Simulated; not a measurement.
Geometry relaxation, with input and output: AgSi$_{32}$C$_{32}$ (charge +1) (part 1 of 2)

AgSi$_{32}$C$_{32}$ (defect cell, 65 atoms in the cell, total charge +1), computed with DFT, PBEsol, PAW, plane waves.

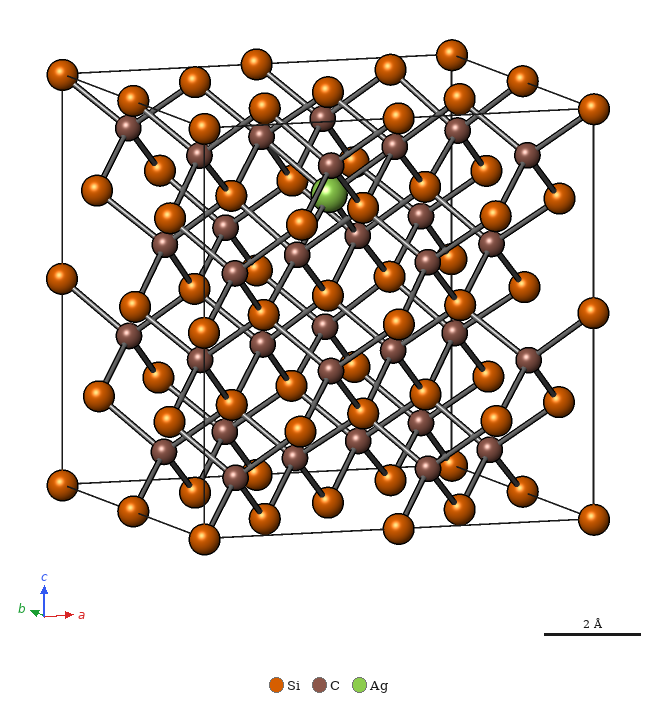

*The starting structure (ball-and-stick view of the cell of the calculation, seen slightly off an axis). An atom can appear more than once, as a periodic image.*

Near neighbours in the periodic cell (some may lie outside the picture): Si has 4 C at 1.79 to 1.97 Å; C has 4 Si at 1.79 to 1.97 Å; C has 1 Ag at 1.86 to 1.94 Å and 4 Si at 1.83 to 1.93 Å; Ag has 4 C at 1.86 to 1.94 Å.

The input:
```yaml
crystal:
  lattice:
    - [8.713706, 0.000000, 0.000000]
    - [0.000000, 8.713706, 0.000000]
    - [0.000000, 0.000000, 8.713706]
  atoms:
    - { symbol: Si, position: [0.001310, 0.999917, 0.997468] }
    - { symbol: Si, position: [0.000136, 0.000930, 0.500660] }
    - { symbol: Si, position: [0.999721, 0.497637, 0.000354] }
    - { symbol: Si, position: [0.003831, 0.496372, 0.498706] }
    - { symbol: Si, position: [0.500651, 0.002686, 0.998837] }
    - { symbol: Si, position: [0.500558, 0.000719, 0.497237] }
    - { symbol: Si, position: [0.500893, 0.501275, 0.997145] }
    - { symbol: Si, position: [0.501135, 0.502350, 0.501204] }
    - { symbol: Si, position: [0.247080, 0.250228, 0.002936] }
    - { symbol: Si, position: [0.244648, 0.250749, 0.499597] }
    - { symbol: Si, position: [0.249962, 0.749212, 0.000915] }
    - { symbol: Si, position: [0.248959, 0.750194, 0.497252] }
    - { symbol: Si, position: [0.747377, 0.249630, 0.001571] }
    - { symbol: Si, position: [0.748677, 0.249453, 0.499551] }
    - { symbol: Si, position: [0.754089, 0.754651, 0.006327] }
    - { symbol: Si, position: [0.750505, 0.751610, 0.502617] }
    - { symbol: Si, position: [0.248489, 0.002920, 0.247899] }
    - { symbol: Si, position: [0.252337, 0.002489, 0.751762] }
    - { symbol: Si, position: [0.252290, 0.496919, 0.247781] }
    - { symbol: Si, position: [0.253893, 0.504534, 0.756035] }
    - { symbol: Si, position: [0.750360, 0.998384, 0.250355] }
    - { symbol: Si, position: [0.747982, 0.997451, 0.749260] }
    - { symbol: Si, position: [0.750280, 0.498245, 0.249017] }
    - { symbol: Si, position: [0.750999, 0.502891, 0.754361] }
    - { symbol: Si, position: [0.001200, 0.246545, 0.251554] }
    - { symbol: Si, position: [0.001985, 0.244758, 0.747614] }
    - { symbol: Si, position: [0.003086, 0.748682, 0.247535] }
    - { symbol: Si, position: [0.998756, 0.750530, 0.748695] }
    - { symbol: Si, position: [0.499080, 0.247940, 0.247564] }
    - { symbol: Si, position: [0.498430, 0.247393, 0.748947] }
    - { symbol: Si, position: [0.497933, 0.749733, 0.249292] }
    - { symbol: Si, position: [0.499183, 0.747133, 0.749314] }
    - { symbol: C, position: [0.125733, 0.122878, 0.125548] }
    - { symbol: C, position: [0.123151, 0.120555, 0.623944] }
    - { symbol: C, position: [0.125161, 0.625931, 0.122561] }
    - { symbol: C, position: [0.127332, 0.625316, 0.627213] }
    - { symbol: C, position: [0.619826, 0.122733, 0.123816] }
    - { symbol: C, position: [0.621960, 0.129999, 0.626081] }
    - { symbol: C, position: [0.624067, 0.625998, 0.125195] }
    - { symbol: C, position: [0.624059, 0.629304, 0.624427] }
    - { symbol: C, position: [0.371794, 0.379550, 0.128136] }
    - { symbol: C, position: [0.375575, 0.374185, 0.623700] }
    - { symbol: C, position: [0.372527, 0.875416, 0.126736] }
    - { symbol: C, position: [0.374893, 0.876638, 0.623681] }
    - { symbol: C, position: [0.870709, 0.376298, 0.124739] }
    - { symbol: C, position: [0.874457, 0.373619, 0.626362] }
    - { symbol: C, position: [0.875891, 0.874380, 0.124238] }
    - { symbol: C, position: [0.875426, 0.873033, 0.628173] }
    - { symbol: C, position: [0.370441, 0.121949, 0.374111] }
    - { symbol: C, position: [0.372092, 0.125580, 0.873858] }
    - { symbol: C, position: [0.376762, 0.620638, 0.372911] }
    - { symbol: C, position: [0.375327, 0.624216, 0.878524] }
    - { symbol: C, position: [0.879009, 0.124874, 0.375736] }
    - { symbol: C, position: [0.875932, 0.125180, 0.874843] }
    - { symbol: C, position: [0.871628, 0.625285, 0.376149] }
    - { symbol: C, position: [0.879524, 0.626269, 0.869012] }
    - { symbol: C, position: [0.126569, 0.374922, 0.379609] }
    - { symbol: C, position: [0.124749, 0.374590, 0.877428] }
    - { symbol: C, position: [0.125845, 0.874010, 0.372328] }
    - { symbol: C, position: [0.124168, 0.874567, 0.878498] }
    - { symbol: C, position: [0.622569, 0.375872, 0.378595] }
    - { symbol: C, position: [0.625942, 0.374007, 0.874874] }
    - { symbol: C, position: [0.630374, 0.876761, 0.370110] }
    - { symbol: C, position: [0.622429, 0.870913, 0.878118] }
    - { symbol: Ag, position: [0.500848, 0.492644, 0.749190] }
  symmetry: { detect: false }
kpoints:
  mp_grid: { grid: [1, 1, 1], shift: [0.25, 0.25, 0.25] }
hamiltonian:
  xc: pbesol
total_charge: 1
scf:
  occupations: { method: fermi_dirac, width: 0.01 }
relax:
  f_tol: 0.03
  max_steps: 80
  escape_saddle: false
  adjacent_minimum: "off"
output:
  forces: true
  eigenvalues: true
  populations: true
  charged_corrections: { epsilon: 9.7 }
```

Run on 1 × NVIDIA H100 80GB HBM3, 4 threads of AMD EPYC, 65 GiB of memory available, shared host.

Launch command:
```bash
dft run in.yaml --threads 4 --pin off --max-ram 61750MiB --runs-dir r --events-out ev --progress --plain --backend cuda --devices 0, --max-vram 37GiB
```

The program's output:
```
Pseudopotentials: kind: paw
Functional definition: PBEsol
  exchange = pbesol_x
  correlation = pbesol_c
Crystal: 65 atoms, lattice volume = 661.620 Å³
Basis set: ecut = 420 eV, 13037 PW (Γ), exchange–correlation on 120×120×120 points (8 copies of the dense FFT grid, shifted against one another)
Bands: 202, of which v1, the nominal top of the filled ones, is band 137 counted from 1 (136 counted from 0)
Symmetry: 1 space group operations
k-points: 1
Non-local potential: Si, projectors of the file, l = 0: 2, l = 1: 2, l = 2: 2
Non-local potential: C, projectors of the file, l = 0: 2, l = 1: 2, l = 2: 1
Non-local potential: Ag, projectors of the file, l = 0: 3, l = 1: 2, l = 2: 2, l = 3: 1
PAW form: soft (Blöchl's): semilocal exchange-correlation on the pseudo side does not see the compensation charge
PAW frozen core: Si, regenerated for the run's functional, and the local potential with it (the file was generated under x = pbe(κ = 0.804, μ = 0.2195149727645171), c = pbe(β = 0.06672455060314922))
PAW frozen core: C, regenerated for the run's functional, and the local potential with it (the file was generated under x = pbe(κ = 0.804, μ = 0.2195149727645171), c = pbe(β = 0.06672455060314922))
PAW frozen core: Ag, regenerated for the run's functional, and the local potential with it (the file was generated under x = pbe(κ = 0.804, μ = 0.2195149727645171), c = pbe(β = 0.06672455060314922))
PAW one-centre angular grid: Si, 110 points (default); XC on 64 Gauss nodes
PAW one-centre angular grid: C, 110 points (default); XC on 64 Gauss nodes
PAW one-centre angular grid: Ag, 590 points (default); XC on 64 Gauss nodes
Initial density: superposition of atomic densities (neutral atoms scaled as one to the charged cell's electrons: chi_scale 0, normalization atom), corrected by the library's trained network
Initial wavefunctions: pseudopotential atomic-orbital guess
Functional: x = pbesol(κ = 0.804, μ = 0.12345679012345678), c = pbesol(β = 0.046)
SCF iter   1: F=—  HF=-35316.596192 eV  |F-HF|=—  |Δ(HF+E_count)|=         —  Δρ=1.09e-2  dr2=1.24e0  ethr=1.77e-3  ⟨swp⟩=6.0  Hψ=910  notcnv=0  defer=31
preconditioner: auto → Resta (q_TF=auto, 2.355 Å⁻¹)  ε∞=4.8  [insulator: Δε(μ)=2.206 eV  Ē_g=12.033 eV  σ=0.010 eV  W_gap=1.00  n_scr=146 (ndim 8)  ℏωp=23.5 eV  f_vac=0.000  D(μ)=0.00/eV (n_scr^D=0)  ε∞_Penn≈4.8]
SCF iter   2: F=—  HF=-35316.325583 eV  |F-HF|=—  |Δ(HF+E_count)|=   2.71e-1  Δρ=3.81e-3  dr2=6.72e-2  ethr=4.52e-4  ⟨swp⟩=2.0  Hψ=376  notcnv=0  defer=59
SCF iter   3: F=—  HF=-35316.311315 eV  |F-HF|=—  |Δ(HF+E_count)|=   1.43e-2  Δρ=1.59e-3  dr2=1.48e-2  ethr=2.45e-5  ⟨swp⟩=2.0  Hψ=286  notcnv=0  defer=59
SCF iter   4: F=—  HF=-35316.308990 eV  |F-HF|=—  |Δ(HF+E_count)|=   2.32e-3  Δρ=4.52e-4  dr2=1.08e-3  ethr=5.40e-6  ⟨swp⟩=2.0  Hψ=282  notcnv=0  defer=59
SCF iter   5: F=—  HF=-35316.308927 eV  |F-HF|=—  |Δ(HF+E_count)|=   6.34e-5  Δρ=9.23e-5  dr2=4.25e-5  ethr=3.93e-7  ⟨swp⟩=2.0  Hψ=280  notcnv=0  defer=59
SCF iter   6: F=-35316.308936 eV  HF=-35316.308937 eV  |F-HF|=8.57e-7  |Δ(HF+E_count)|=   1.01e-5  Δρ=2.52e-5  dr2=3.87e-6  ethr=8.21e-9  ⟨swp⟩=13.0  Hψ=1138  notcnv=0
SCF 1 converged in 6 iterations: F = -35316.308936 eV  dr2 = 3.87e-6
  greatest PAW one-centre occupation: 1.000 electrons in one spin orbital (limit 2), on the Ag atom at site 64 (counted from 0), in its partial waves of l = 0
relax step   1: F+E_penalty+E_count = -35316.30893615 eV  Δ(F+E_penalty+E_count) = +0.000e0 eV  max|allowed force component| = 7.600e0 eV/Å  Δτ_max = 0.0000 Å  (6 SCF iters, dr2 threshold 2.25e-5 eV, accepted)
Initial density: handed on by an earlier stage of this run
Initial wavefunctions: those handed on with the density
iter 1 solved again at ethr=5.09e-4 eV; its pass at ethr=3.10e-3 eV (dr2=1.40e0 eV) is discarded
SCF iter   1: F=—  HF=-35321.992607 eV  |F-HF|=—  |Δ(HF+E_count)|=         —  Δρ=1.39e-2  dr2=1.42e0  ethr=5.09e-4  ⟨swp⟩=1.0  Hψ=708  notcnv=0  defer=59
preconditioner: auto → Resta (q_TF=auto, 2.355 Å⁻¹)  ε∞=4.9  [insulator: Δε(μ)=2.281 eV  Ē_g=11.978 eV  σ=0.010 eV  W_gap=1.00  n_scr=146 (ndim 8)  ℏωp=23.5 eV  f_vac=0.000  D(μ)=0.00/eV (n_scr^D=0)  ε∞_Penn≈4.9]
SCF iter   2: F=—  HF=-35321.629493 eV  |F-HF|=—  |Δ(HF+E_count)|=   3.63e-1  Δρ=5.59e-3  dr2=1.96e-1  ethr=5.09e-4  ⟨swp⟩=2.0  Hψ=275  notcnv=0  defer=59
SCF iter   3: F=—  HF=-35321.567560 eV  |F-HF|=—  |Δ(HF+E_count)|=   6.19e-2  Δρ=1.61e-3  dr2=1.60e-2  ethr=7.14e-5  ⟨swp⟩=2.0  Hψ=262  notcnv=0  defer=59
SCF iter   4: F=—  HF=-35321.564227 eV  |F-HF|=—  |Δ(HF+E_count)|=   3.33e-3  Δρ=5.13e-4  dr2=1.64e-3  ethr=5.84e-6  ⟨swp⟩=2.0  Hψ=340  notcnv=0  defer=59
SCF iter   5: F=—  HF=-35321.564011 eV  |F-HF|=—  |Δ(HF+E_count)|=   2.16e-4  Δρ=2.62e-4  dr2=5.05e-4  ethr=6.00e-7  ⟨swp⟩=2.0  Hψ=283  notcnv=0  defer=59
SCF iter   6: F=—  HF=-35321.563909 eV  |F-HF|=—  |Δ(HF+E_count)|=   1.01e-4  Δρ=4.46e-5  dr2=1.22e-5  ethr=1.84e-7  ⟨swp⟩=2.0  Hψ=280  notcnv=0  defer=59
SCF iter   7: F=-35321.563910 eV  HF=-35321.563910 eV  |F-HF|=1.61e-7  |Δ(HF+E_count)|=   8.61e-7  Δρ=1.01e-5  dr2=6.16e-7  ethr=4.46e-9  ⟨swp⟩=12.0  Hψ=1029  notcnv=0
SCF 2 converged in 7 iterations: F = -35321.563910 eV  dr2 = 6.16e-7
  greatest PAW one-centre occupation: 1.001 electrons in one spin orbital (limit 2), on the Ag atom at site 64 (counted from 0), in its partial waves of l = 0
relax step   2: F+E_penalty+E_count = -35321.56391009 eV  Δ(F+E_penalty+E_count) = -5.255e0 eV  max|allowed force component| = 2.883e0 eV/Å  Δτ_max = 0.1235 Å  (7 SCF iters, dr2 threshold 1.00e-4 eV, accepted)
iter 1 solved again at ethr=3.76e-4 eV; its pass at ethr=3.10e-3 eV (dr2=1.03e0 eV) is discarded
SCF iter   1: F=—  HF=-35323.090993 eV  |F-HF|=—  |Δ(HF+E_count)|=         —  Δρ=1.26e-2  dr2=1.05e0  ethr=3.76e-4  ⟨swp⟩=1.0  Hψ=715  notcnv=0  defer=59
preconditioner: auto → Resta (q_TF=auto, 2.355 Å⁻¹)  ε∞=4.9  [insulator: Δε(μ)=2.270 eV  Ē_g=11.919 eV  σ=0.010 eV  W_gap=1.00  n_scr=146 (ndim 8)  ℏωp=23.5 eV  f_vac=0.000  D(μ)=0.00/eV (n_scr^D=0)  ε∞_Penn≈4.9]
relax step   3: F+E_penalty+E_count = -35322.73680248 eV  Δ(F+E_penalty+E_count) = -1.173e0 eV  max|allowed force component| = 4.954e-1 eV/Å  Δτ_max = 0.2000 Å  (5 SCF iters, dr2 threshold 1.00e-4 eV, accepted)
preconditioner: auto → Resta (q_TF=auto, 2.355 Å⁻¹)  ε∞=4.9  [insulator: Δε(μ)=2.259 eV  Ē_g=11.917 eV  σ=0.010 eV  W_gap=1.00  n_scr=146 (ndim 8)  ℏωp=23.5 eV  f_vac=0.000  D(μ)=0.00/eV (n_scr^D=0)  ε∞_Penn≈4.9]
relax step   4: F+E_penalty+E_count = -35322.81481678 eV  Δ(F+E_penalty+E_count) = -7.801e-2 eV  max|allowed force component| = 2.484e-1 eV/Å  Δτ_max = 0.1745 Å  (6 SCF iters, dr2 threshold 1.53e-5 eV, accepted)
preconditioner: auto → Resta (q_TF=auto, 2.355 Å⁻¹)  ε∞=4.9  [insulator: Δε(μ)=2.292 eV  Ē_g=11.912 eV  σ=0.010 eV  W_gap=1.00  n_scr=146 (ndim 8)  ℏωp=23.5 eV  f_vac=0.000  D(μ)=0.00/eV (n_scr^D=0)  ε∞_Penn≈4.9]
relax step   5: F+E_penalty+E_count = -35322.77578448 eV  Δ(F+E_penalty+E_count) = +3.903e-2 eV  max|allowed force component| = 4.703e-1 eV/Å  Δτ_max = 0.0427 Å  (6 SCF iters, dr2 threshold 3.86e-6 eV, rejected (line search))
preconditioner: auto → Resta (q_TF=auto, 2.355 Å⁻¹)  ε∞=4.9  [insulator: Δε(μ)=2.302 eV  Ē_g=11.911 eV  σ=0.010 eV  W_gap=1.00  n_scr=146 (ndim 8)  ℏωp=23.5 eV  f_vac=0.000  D(μ)=0.00/eV (n_scr^D=0)  ε∞_Penn≈4.9]
SCF iter   7: F=-35322.825032 eV  HF=-35322.825032 eV  |F-HF|=1.80e-8  |Δ(HF+E_count)|=   3.42e-8  Δρ=2.42e-6  dr2=4.12e-8  ethr=3.65e-11  ⟨swp⟩=12.0  Hψ=1089  notcnv=0
SCF 6 converged in 7 iterations: F = -35322.825032 eV  dr2 = 4.12e-8
relax step   6: F+E_penalty+E_count = -35322.82503242 eV  Δ(F+E_penalty+E_count) = -1.022e-2 eV  max|allowed force component| = 7.276e-2 eV/Å  Δτ_max = 0.0210 Å  (7 SCF iters, accepted)
SCF iter   1: F=—  HF=-35322.832600 eV  |F-HF|=—  |Δ(HF+E_count)|=         —  Δρ=1.78e-3  dr2=2.17e-2  ethr=6.15e-5  ⟨swp⟩=3.0  Hψ=510  notcnv=0  defer=59
preconditioner: auto → Resta (q_TF=auto, 2.355 Å⁻¹)  ε∞=4.9  [insulator: Δε(μ)=2.320 eV  Ē_g=11.910 eV  σ=0.010 eV  W_gap=1.00  n_scr=146 (ndim 8)  ℏωp=23.5 eV  f_vac=0.000  D(μ)=0.00/eV (n_scr^D=0)  ε∞_Penn≈4.9]
SCF iter   2: F=—  HF=-35322.826683 eV  |F-HF|=—  |Δ(HF+E_count)|=   5.92e-3  Δρ=8.54e-4  dr2=4.50e-3  ethr=7.90e-6  ⟨swp⟩=2.0  Hψ=242  notcnv=0  defer=59
SCF iter   3: F=—  HF=-35322.824506 eV  |F-HF|=—  |Δ(HF+E_count)|=   2.18e-3  Δρ=1.33e-4  dr2=1.01e-4  ethr=1.64e-6  ⟨swp⟩=2.0  Hψ=255  notcnv=0  defer=59
SCF iter   4: F=—  HF=-35322.825147 eV  |F-HF|=—  |Δ(HF+E_count)|=   6.41e-4  Δρ=3.96e-5  dr2=1.00e-5  ethr=3.69e-8  ⟨swp⟩=2.0  Hψ=273  notcnv=0  defer=59
SCF iter   5: F=—  HF=-35322.824732 eV  |F-HF|=—  |Δ(HF+E_count)|=   4.14e-4  Δρ=9.32e-6  dr2=5.42e-7  ethr=3.66e-9  ⟨swp⟩=2.0  Hψ=244  notcnv=0  defer=59
SCF iter   6: F=—  HF=-35322.824733 eV  |F-HF|=—  |Δ(HF+E_count)|=   3.89e-8  Δρ=5.78e-6  dr2=2.47e-7  ethr=3.65e-11  ⟨swp⟩=13.0  Hψ=1090  notcnv=0
SCF iter   7: F=-35322.824732 eV  HF=-35322.824732 eV  |F-HF|=5.41e-9  |Δ(HF+E_count)|=   4.32e-8  Δρ=1.39e-6  dr2=1.16e-8  ethr=3.65e-11  ⟨swp⟩=2.0  Hψ=587  notcnv=0
SCF 7 converged in 7 iterations: F = -35322.824732 eV  dr2 = 1.16e-8
relax step   7: F+E_penalty+E_count = -35322.82473246 eV  Δ(F+E_penalty+E_count) = +3.000e-4 eV  max|allowed force component| = 8.475e-2 eV/Å  Δτ_max = 0.0306 Å  (7 SCF iters, rejected (line search))
SCF iter   1: F=—  HF=-35322.829624 eV  |F-HF|=—  |Δ(HF+E_count)|=         —  Δρ=1.06e-3  dr2=7.81e-3  ethr=2.73e-5  ⟨swp⟩=3.0  Hψ=380  notcnv=0  defer=59
preconditioner: auto → Resta (q_TF=auto, 2.355 Å⁻¹)  ε∞=4.9  [insulator: Δε(μ)=2.309 eV  Ē_g=11.909 eV  σ=0.010 eV  W_gap=1.00  n_scr=146 (ndim 8)  ℏωp=23.5 eV  f_vac=0.000  D(μ)=0.00/eV (n_scr^D=0)  ε∞_Penn≈4.9]
SCF iter   2: F=—  HF=-35322.827510 eV  |F-HF|=—  |Δ(HF+E_count)|=   2.11e-3  Δρ=5.06e-4  dr2=1.61e-3  ethr=2.85e-6  ⟨swp⟩=2.0  Hψ=234  notcnv=0  defer=59
SCF iter   3: F=—  HF=-35322.826425 eV  |F-HF|=—  |Δ(HF+E_count)|=   1.09e-3  Δρ=8.06e-5  dr2=3.60e-5  ethr=5.87e-7  ⟨swp⟩=2.0  Hψ=265  notcnv=0  defer=59
SCF iter   4: F=—  HF=-35322.826572 eV  |F-HF|=—  |Δ(HF+E_count)|=   1.47e-4  Δρ=2.89e-5  dr2=5.35e-6  ethr=1.31e-8  ⟨swp⟩=2.0  Hψ=279  notcnv=0  defer=59
SCF iter   5: F=—  HF=-35322.826572 eV  |F-HF|=—  |Δ(HF+E_count)|=   4.56e-7  Δρ=1.30e-5  dr2=1.15e-6  ethr=1.95e-9  ⟨swp⟩=2.0  Hψ=280  notcnv=0  defer=59
SCF iter   6: F=-35322.826571 eV  HF=-35322.826571 eV  |F-HF|=1.57e-8  |Δ(HF+E_count)|=   2.08e-7  Δρ=3.32e-6  dr2=6.20e-8  ethr=3.65e-11  ⟨swp⟩=10.0  Hψ=1173  notcnv=0
SCF 8 converged in 6 iterations: F = -35322.826571 eV  dr2 = 6.20e-8
relax step   8: F+E_penalty+E_count = -35322.82657137 eV  Δ(F+E_penalty+E_count) = -1.539e-3 eV  max|allowed force component| = 1.694e-2 eV/Å  Δτ_max = 0.0145 Å  (6 SCF iters, accepted)
```

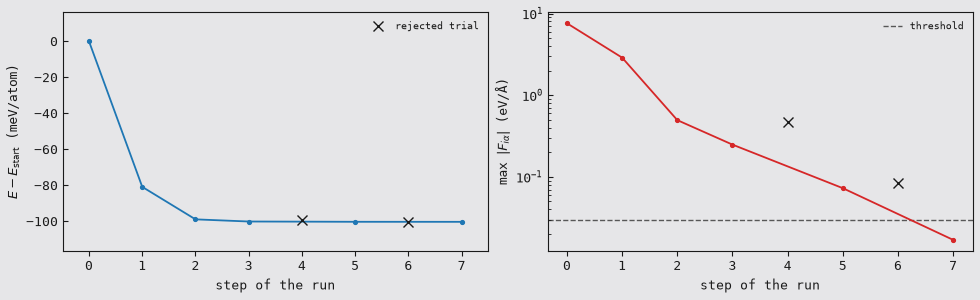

*Progress of the relaxation, step by step (the first geometry is step 0 here and step 1 in the log).*

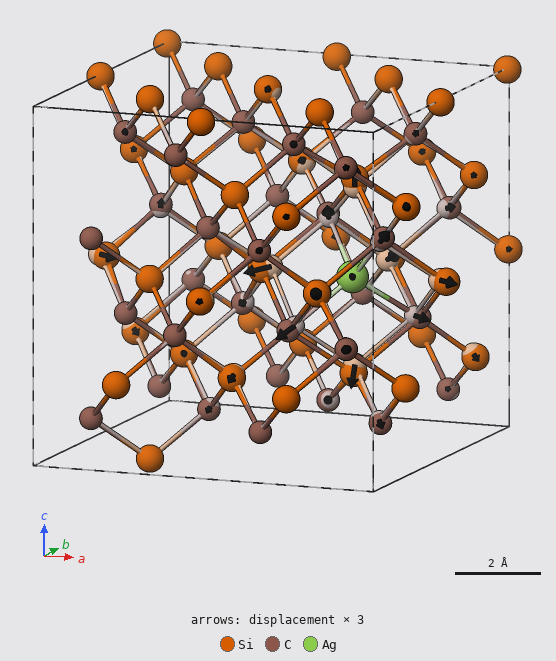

*Start (faint) and end (solid) with the displacements as black arrows, magnified 3 times (ball-and-stick view of the cell of the calculation (origin shifted), seen slightly off an axis).*

The atom that moves furthest is Si20 (0.24 Å). By element the largest moves are Si 0.24 Å, C 0.20 Å, Ag 0.06 Å. The cell stays as it was. Among the contacts that change: Si20–C52 1.829 → 2.102 Å, Si8–C40 1.877 → 2.102 Å, C62–Ag65 1.859 → 2.068 Å, Si30–C62 1.912 → 2.100 Å. Among the angles that change: C39–Si7–C41 107.4° → 117.6°, C46–Si24–C56 108.5° → 117.6°, C44–Si32–C64 109.0° → 117.6°. Over 7 geometry steps the energy falls by 100 meV per atom. The largest force component goes from 7.6 to 0.017 eV/Å. The line search rejected the trial steps at points 4, 6 (counted from 0) and went back. (Atoms are counted from 1 in the order of the input.)

The PBEsol relaxation behind this (65 atoms in its input) took 15 s of wall time on one NVIDIA H100 GPU, with 4 threads of AMD EPYC 7R13. The machine was shared with other jobs. The program was a development build.
